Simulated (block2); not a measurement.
# SiH4O (silanol) at DMRG/STO-3G

Aim: the vertical singlet–triplet gap of SiH4O (silanol) at DMRG/STO-3G, from 2 runs. 

The calculation is run with block2 0.5.4.

4 further runs of the same task are left out: 2 that didn't finish, 2 set aside as unsound or not needed.

**1. The molecule**

The species is SiH4O (6 atoms), meant as a singlet with charge 0. As SMILES, `O[SiH3]`. The coordinates come from a PBE0-D4/def2-TZVP relaxation.

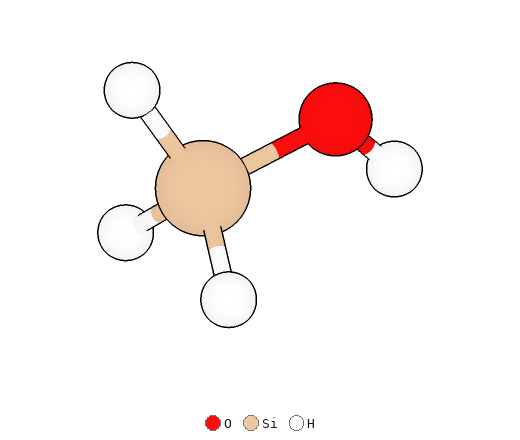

The structure, seen from a chosen angle (oxygen red, silicon light orange, hydrogen white).

**2. The energy at DMRG/STO-3G**

Contents of integrals.py:

```python
from pyscf import ao2mo, cc, dft, gto, mcscf, mp, scf
from pyscf.tools import fcidump

geom = "mol.xyz"
mol = gto.M(
    atom=geom,
    basis="sto-3g",
    spin=0,
    verbose=3,
)
print("nao = %d" % (mol.nao))
mf = scf.RHF(mol)
mf.conv_tol = 1e-10
mf.max_cycle = 200
mf.kernel()
if not mf.converged:
    mf = mf.newton().run(mf.mo_coeff, mf.mo_occ)
print("E(HF) = %.10f" % (mf.e_tot))
# MP2, CCSD and CCSD(T) with the same frozen core
ref = mf
pt = mp.MP2(ref, frozen=6).run()
mycc = cc.CCSD(ref, frozen=6)
mycc.max_cycle = 150
mycc.kernel()
print("E(MP2) = %.10f" % (pt.e_tot))
if mycc.converged:
    print("E(CCSD) = %.10f" % (mycc.e_tot))
    print(f"E(CCSD(T)) = {mycc.e_tot + mycc.ccsd_t():.10f}")
    print("T1 = %.4f" % (mycc.get_t1_diagnostic()))
# a few density functionals on the same geometry and basis
ks = dft.RKS(mol, xc="r2scan").set(conv_tol=1e-9, verbose=3).run()
if ks.converged:
    print(f"E(r2SCAN) = {ks.e_tot:.8f}")
ks = dft.RKS(mol, xc="tpssh").set(conv_tol=1e-9, verbose=3).run()
if ks.converged:
    print("E(TPSSh) = %.8f" % (ks.e_tot))
ks = dft.RKS(mol, xc="m06l").set(conv_tol=1e-9, verbose=3).run()
if ks.converged:
    print("E(M06-L) = %.8f" % (ks.e_tot))
ks = dft.RKS(mol, xc="hse06").set(conv_tol=1e-9, verbose=3).run()
if ks.converged:
    print("E(HSE06) = %.8f" % (ks.e_tot))
ks = dft.RKS(mol, xc="camb3lyp").set(conv_tol=1e-9, verbose=3).run()
if ks.converged:
    print(f"E(CAM-B3LYP) = {ks.e_tot:.8f}")
# natural orbitals of MP2 give a compact matrix product state
occ_no, mo = mcscf.addons.make_natural_orbitals(mp.MP2(mf, frozen=6).run())
mf.mo_coeff = mo
# write the integrals of the correlated orbitals
cas = mcscf.CASCI(mf, 12, 14)
h1, ecore = cas.get_h1eff()
fcidump.from_integrals("FCIDUMP", h1, cas.get_h2eff(), 12, 14, nuc=ecore, ms=0)
# FCI check
ci = mcscf.CASCI(mf, 12, (7, 7))
ci.fix_spin_(ss=0)
ci.fcisolver.conv_tol = 1e-10
ci.fcisolver.max_cycle = 200
ci.kernel()
print("exact diagonalisation = %.10f" % (ci.e_tot))
```

Contents of block.conf:

```
sym c1
orbitals FCIDUMP
nelec 14
spin 0
irrep 1
occ 2 2 2 2 2 2 2 0 0 0 0 0
cbias 0.3
schedule
0 75 1E-08 1E-04
2 100 1E-08 1E-05
4 100 1E-09 0.0
end
maxiter 10
sweep_tol 1E-06
gaopt default
mem 2g
num_thrds 1
prefix ./tmp
outputlevel 2
onepdm
```

On the command line:

```
$ python integrals.py && block2main block.conf
```

Output:

```text
$ python integrals.py
nao = 18
converged SCF energy = -361.762298528007
E(HF) = -361.7622985280
E(RMP2) = -361.837221897881  E_corr = -0.0749233698744497
E(SCS-RMP2) = -361.846624315437  E_corr = -0.0843257874298675
E(CCSD) = -361.8649308974114  E_corr = -0.1026323694045891
E(MP2) = -361.8372218979
E(CCSD) = -361.8649308974
CCSD(T) correction = -0.00145189624900964
E(CCSD(T)) = -361.8663827937
T1 = 0.0086
converged SCF energy = -362.638375995692
E(r2SCAN) = -362.63837600
converged SCF energy = -362.719878991874
E(TPSSh) = -362.71987899
converged SCF energy = -362.673774064168
E(M06-L) = -362.67377406
converged SCF energy = -362.516390273694
E(HSE06) = -362.51639027
converged SCF energy = -362.63290340189
E(CAM-B3LYP) = -362.63290340
E(RMP2) = -361.837221897881  E_corr = -0.0749233698744497
E(SCS-RMP2) = -361.846624315437  E_corr = -0.0843257874298675
CASCI E = -361.866753850577  E(CI) = -42.5456941054632  S^2 = 0.0000000
exact diagonalisation = -361.8667538506

$ block2main block.conf

[... 83 lines left out ...]
 <-- Site =   10-  11 .. Mmps =    3 Ndav =   1 E =   -361.8594001922 Error = 0.00e+00 FLOPS = 1.31e+09 Tdav = 0.00 T = 0.00
[... 21 lines left out ...]
 --> Site =    2-   3 .. Mmps =   35 Ndav =   1 E =   -361.8663250490 Error = 0.00e+00 FLOPS = 3.28e+09 Tdav = 0.00 T = 0.01
[... 21 lines left out ...]
 <-- Site =    6-   7 .. Mmps =  100 Ndav =   5 E =   -361.8666106075 Error = 5.47e-06 FLOPS = 1.05e+10 Tdav = 0.05 T = 0.08
[... 21 lines left out ...]
 --> Site =    6-   7 .. Mmps =  100 Ndav =   6 E =   -361.8666410765 Error = 6.24e-06 FLOPS = 1.05e+10 Tdav = 0.06 T = 0.10
[... 21 lines left out ...]
 <-- Site =    2-   3 .. Mmps =   35 Ndav =   2 E =   -361.8666177351 Error = 1.27e-16 FLOPS = 4.28e+09 Tdav = 0.00 T = 0.01
[... 21 lines left out ...]
 --> Site =   10-  11 .. Mmps =    3 Ndav =   1 E =   -361.8666172856 Error = 2.26e-16 FLOPS = 5.09e+07 Tdav = 0.00 T = 0.00
[... 47 lines left out ...]
 <-- Site =    5-   6 .. Nterms =           13 Error =  0.000000000000/ 0.000000000000 FLOPS = 5.42e+09 Tmult = 0.00 T = 0.01
 <-- Site =    4-   5 .. Nterms =           15 Error =  0.000000000000/ 0.000000000000 FLOPS = 5.27e+09 Tmult = 0.00 T = 0.01
 <-- Site =    3-   4 .. Nterms =           17 Error =  0.000000000000/ 0.000000000000 FLOPS = 2.26e+09 Tmult = 0.00 T = 0.01
 <-- Site =    2-   3 .. Nterms =           19 Error =  0.000000000000/ 0.000000000000 FLOPS = 1.35e+09 Tmult = 0.00 T = 0.01
 <-- Site =    1-   2 .. Nterms =           21 Error =  0.000000000000/ 0.000000000000 FLOPS = 1.03e+09 Tmult = 0.00 T = 0.01
 <-- Site =    0-   1 .. Nterms =           23 Error =  0.000000000000/ 0.000000000000 FLOPS = 3.51e+08 Tmult = 0.00 T = 0.00
[... 7 lines left out ...]
NPDM Sorting | Nsites =    12 | Nmaxops =  2 | DotSite = 2 | SymbolFree = T | Compressed = T | LowMem = F | Mem = 1.12 KB
 Site =     0 ..  T = 0.000
 Site =     1 ..  T = 0.000
 Site =     2 ..  T = 0.000
 Site =     3 ..  T = 0.000
 Site =     4 ..  T = 0.000
 Site =     5 ..  T = 0.000
 Site =     6 ..  T = 0.000
 Site =     7 ..  T = 0.000
 Site =     8 ..  T = 0.000
 Site =     9 ..  T = 0.000
 Site =    10 ..  T = 0.000
Ttotal =      0.000

DMRG OCC =   1.997 1.994 1.984 1.975 1.969 1.971 1.971 0.036 0.026 0.027 0.026 0.022
```

It took 21 s on 1 thread of Intel Xeon Platinum 8488C (Sapphire Rapids), shared host; peak memory 0.26 GiB.

**3. The triplet: the energy at DMRG/STO-3G**

Contents of integrals.py:

```python
import numpy as np
from pyscf import ao2mo, cc, dft, gto, lo, mcscf, mp, scf
from pyscf.tools import fcidump

geom = """
O
Si 1 1.647706
H 1 0.957473 2 117.85986
H 2 1.488968 1 111.66652 3 -60.47821
H 2 1.480514 4 109.85598 1 117.21614
H 2 1.489025 5 109.8626 4 -118.50774
"""
mol = gto.M(
    atom=geom,
    basis="sto-3g",
    spin=2,
    verbose=3,
)
print("nao: %d" % (mol.nao))
mf = scf.ROHF(mol)
mf.conv_tol = 1e-10
mf.max_cycle = 200
mf.kernel()
if not mf.converged:
    mf = mf.newton().run(mf.mo_coeff, mf.mo_occ)
print(f"E(SCF): {mf.e_tot:.10f}")
# MP2, CCSD and CCSD(T) with the same frozen core
ref = scf.UHF(mol).run(mf.make_rdm1(), conv_tol=1e-10)
pt = mp.MP2(ref, frozen=6).run()
mycc = cc.CCSD(ref, frozen=6)
mycc.max_cycle = 150
mycc.kernel()
print(f"MP2 total energy: {pt.e_tot:.10f}")
if mycc.converged:
    print("E(CCSD): %.10f" % (mycc.e_tot))
    print(f"CCSD(T) total energy: {mycc.e_tot + mycc.ccsd_t():.10f}")
# a few density functionals on the same geometry and basis
ks = dft.UKS(mol, xc="r2scan").set(conv_tol=1e-9, verbose=3).run(mf.make_rdm1())
if ks.converged:
    print(f"E(r2SCAN): {ks.e_tot:.8f}")
ks = dft.UKS(mol, xc="tpssh").set(conv_tol=1e-9, verbose=3).run(mf.make_rdm1())
if ks.converged:
    print(f"E(TPSSh): {ks.e_tot:.8f}")
ks = dft.UKS(mol, xc="m06l").set(conv_tol=1e-9, verbose=3).run(mf.make_rdm1())
if ks.converged:
    print(f"E(M06-L): {ks.e_tot:.8f}")
ks = dft.UKS(mol, xc="hse06").set(conv_tol=1e-9, verbose=3).run(mf.make_rdm1())
if ks.converged:
    print(f"E(HSE06): {ks.e_tot:.8f}")
ks = dft.UKS(mol, xc="camb3lyp").set(conv_tol=1e-9, verbose=3).run(mf.make_rdm1())
if ks.converged:
    print("E(CAM-B3LYP): %.8f" % (ks.e_tot))
# localise doubly occupied and virtual orbitals apart
mo = mf.mo_coeff.copy()
for a, b in ((6, 12), (14, 18)):
    if b - a > 1:
        mo[:, a:b] = lo.PM(mol, mo[:, a:b]).kernel()
mf.mo_coeff = mo
# FCIDUMP for the DMRG program
cas = mcscf.CASCI(mf, 12, 14)
h1, ecore = cas.get_h1eff()
fcidump.from_integrals("FCIDUMP", h1, cas.get_h2eff(), 12, 14, nuc=ecore, ms=2)
# exact diagonalisation in the same space
ci = mcscf.CASCI(mf, 12, (8, 6))
ci.fix_spin_(ss=2)
ci.fcisolver.conv_tol = 1e-10
ci.fcisolver.max_cycle = 200
ci.kernel()
print("E(FCI): %.10f" % (ci.e_tot))
```

Contents of block.conf:

```
sym c1
orbitals FCIDUMP
nelec 14
spin 2
irrep 1
occ 2 2 2 2 2 2 1 1 0 0 0 0
cbias 0.2
schedule
0 25 1E-08 1E-04
3 50 1E-08 1E-04
7 100 1E-08 1E-05
9 100 1E-09 0.0
end
maxiter 15
sweep_tol 1E-06
noreorder
mem 2g
num_thrds 1
prefix ./tmp
outputlevel 1
onepdm
```

On the command line:

```
$ python integrals.py && block2main block.conf
```

Output:

```text
$ python integrals.py
nao: 18
converged SCF energy = -361.436701845786
E(SCF): -361.4367018458
converged SCF energy = -361.437648332883  <S^2> = 2.0027902  2S+1 = 3.0018596
E(UMP2) = -361.495626410237  E_corr = -0.0579780773536786
E(SCS-UMP2) = -361.504307129163  E_corr = -0.0666587962800229
E(UCCSD) = -361.5257141552794  E_corr = -0.08806582239641159
MP2 total energy: -361.4956264102
E(CCSD): -361.5257141553
UCCSD(T) correction = -0.000971991903984848
CCSD(T) total energy: -361.5266861472

WARN: HOMO 0.174679404826832 >= LUMO -0.10841119610646

WARN: HOMO 0.203886094387136 >= LUMO -0.0743227229507858

WARN: HOMO 0.188588996825814 >= LUMO -0.100734430557585

WARN: HOMO 0.188060774337798 >= LUMO -0.0997270427720488

WARN: HOMO 0.18835595848578 >= LUMO -0.0995322031047996

WARN: HOMO 0.188395691150928 >= LUMO -0.0994675617841664

WARN: HOMO 0.188414932540993 >= LUMO -0.099467508733043

WARN: HOMO 0.188421800937504 >= LUMO -0.0994673863477498

WARN: HOMO 0.188421993802005 >= LUMO -0.0994696777158927

WARN: HOMO 0.188422204548993 >= LUMO -0.0994689323666771

converged SCF energy = -362.311478265206  <S^2> = 2.0010054  2S+1 = 3.0006702
E(r2SCAN): -362.31147827

WARN: HOMO 0.160617351809772 >= LUMO -0.0984543134205413

WARN: HOMO 0.180503308195176 >= LUMO -0.0769105048279354

WARN: HOMO 0.171344725335232 >= LUMO -0.0922746392422717

[... 2 lines left out ...]
WARN: HOMO 0.172188015523819 >= LUMO -0.090639346825452
[... 7 lines left out ...]
WARN: HOMO 0.17222708081569 >= LUMO -0.090574580521897
[... 8 lines left out ...]
WARN: HOMO 0.216772333450388 >= LUMO -0.0847447590754248
[... 7 lines left out ...]
WARN: HOMO 0.200965103406512 >= LUMO -0.110736966760421
[... 7 lines left out ...]
WARN: HOMO 0.200959675145336 >= LUMO -0.110738577477826
[... 8 lines left out ...]
WARN: HOMO 0.164880166346169 >= LUMO -0.0729658926683495
[... 7 lines left out ...]
WARN: HOMO 0.165634900695399 >= LUMO -0.0722195418418292
[... 7 lines left out ...]
converged SCF energy = -362.190286319344  <S^2> = 2.0008927  2S+1 = 3.0005951
[... 8 lines left out ...]
WARN: HOMO 0.102368457474346 >= LUMO -0.0137319435264052
[... 7 lines left out ...]
WARN: HOMO 0.102537108937615 >= LUMO -0.0139234481361251
[... 44 lines left out ...]
integral sym error =            0
[... 48 lines left out ...]
Sweep =   11 | Direction = backward | Bond dimension =  100 | Noise =  0.00e+00 | Dav threshold =  1.00e-09
Time elapsed =      4.922 | E =    -361.5264654061 | DE = -5.77e-07 | DW = 9.03909e-05

Final canonical form =  CRRRRRRRRRRR 0
DMRG Energy = -361.526465406064403
npdm string = ['(C+D)0']

Build NPDM MPO | Nsites =    12 | Nmaxops =  2 | SymbolFree = T | Cutoff = 0.00e+00
 Site =     0 /    12 .. L =        4 R =        1 M =            0 Tmid = 0.000 T = 0.000
 Site =     1 /    12 .. L =        4 R =       23 M =           23 Tmid = 0.000 T = 0.000
 Site =     2 /    12 .. L =        4 R =       21 M =           21 Tmid = 0.000 T = 0.000
 Site =     3 /    12 .. L =        4 R =       19 M =           19 Tmid = 0.000 T = 0.000
 Site =     4 /    12 .. L =        4 R =       17 M =           17 Tmid = 0.000 T = 0.000
 Site =     5 /    12 .. L =        4 R =       15 M =           15 Tmid = 0.000 T = 0.000
 Site =     6 /    12 .. L =        4 R =       13 M =           13 Tmid = 0.000 T = 0.000
 Site =     7 /    12 .. L =        4 R =       11 M =           11 Tmid = 0.000 T = 0.000
 Site =     8 /    12 .. L =        4 R =        9 M =            9 Tmid = 0.000 T = 0.000
 Site =     9 /    12 .. L =        4 R =        7 M =            7 Tmid = 0.000 T = 0.000
 Site =    10 /    12 .. L =        4 R =        5 M =            5 Tmid = 0.000 T = 0.000
 Site =    11 /    12 .. L =        1 R =        4 M =            4 Tmid = 0.000 T = 0.000
Ttotal =      0.000

Expectation | Direction =  forward | BRA bond dimension =  100 | KET bond dimension =  100
Time elapsed =      0.039
NPDM Sorting | Nsites =    12 | Nmaxops =  2 | DotSite = 2 | SymbolFree = T | Compressed = T | LowMem = F | Mem = 1.12 KB
Ttotal =      0.000

DMRG OCC =   1.981 1.988 1.995 1.974 1.967 1.967 1.013 0.990 0.034 0.028 0.030 0.032
```

Wall time 27 s (1 thread of Intel Xeon Platinum 8488C (Sapphire Rapids), shared host); peak memory 0.23 GiB.

**4. Outcome**

At DMRG/STO-3G, 6 core orbitals frozen:

```
                                          quantity          value
                  run 1, DMRG/STO-3G: total energy  -361.86665 Eh
run 1, DMRG/STO-3G: T1 diagnostic of the CCSD step          0.009
                             triplet: total energy  -361.52647 Eh
  vertical energy of the triplet above the singlet       9.257 eV
```

**Reading.** At this shape the triplet lies 9.26 eV (213 kcal/mol) above the singlet. In a minimal basis such a difference can be off by several eV, whatever the method.
